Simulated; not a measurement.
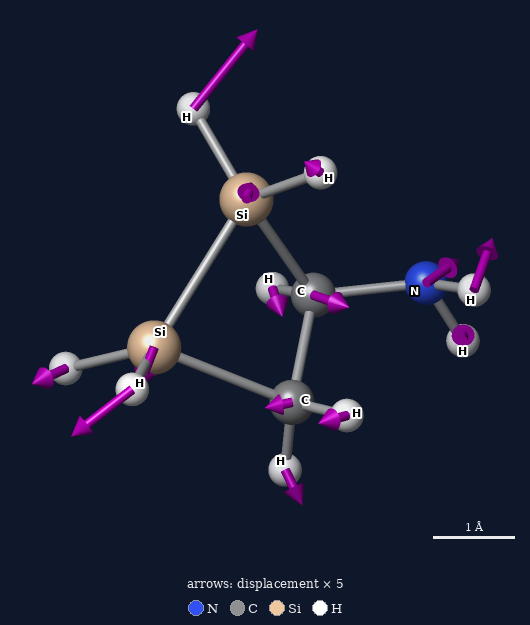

A relaxation of C₂H₉NSi₂ (coarse preliminary run). The starting structure is drawn; purple arrows show the displacements, magnified 5 times. The two geometries are superimposed by the best rigid fit.

A ball-and-stick model, seen from a free direction.

The start comes from a force field.

Level of theory: RKS PBE-D4/def2-SVP. Settings: force threshold 0.03 eV/Å; at most 200 steps.

### Atoms of which element are displaced furthest, and by how much?

Hydrogen: up to 0.25 Å, against 0.14 Å for nitrogen.

### Describe the change and its energy.

The largest move after the best rigid fit is that of an H atom, 0.25 Å. By element the largest moves are H 0.25 Å, N 0.14 Å, C 0.13 Å, Si 0.11 Å. Among the contacts that change: Si–Si 2.187 → 2.346 Å, C–Si 1.994 → 1.930 Å, C–H 1.052 → 1.112 Å, H–Si 1.451 → 1.504 Å. Among the angles between lasting bonds that change: N–C–C 107.4° → 120.0°, Si–Si–H 117.8° → 127.0°, C–N–H 119.3° → 110.2°. After 5 accepted moves (6 points after the start) the energy has fallen by 86.8 kJ/mol. The largest force component goes from 3.7 to 0.016 eV/Å. The line search rejected the trial step at point 4 of the run, counted from 0.

Timing: the run behind this (14 atoms in its input) took 12 s (wall time) on 4 threads of Arm Neoverse V1. The command was `dft run in.yaml --threads 4 --pin off --events-out ev --progress --plain --max-ram 10444MiB`. The host was shared with other jobs. The program was a development build.
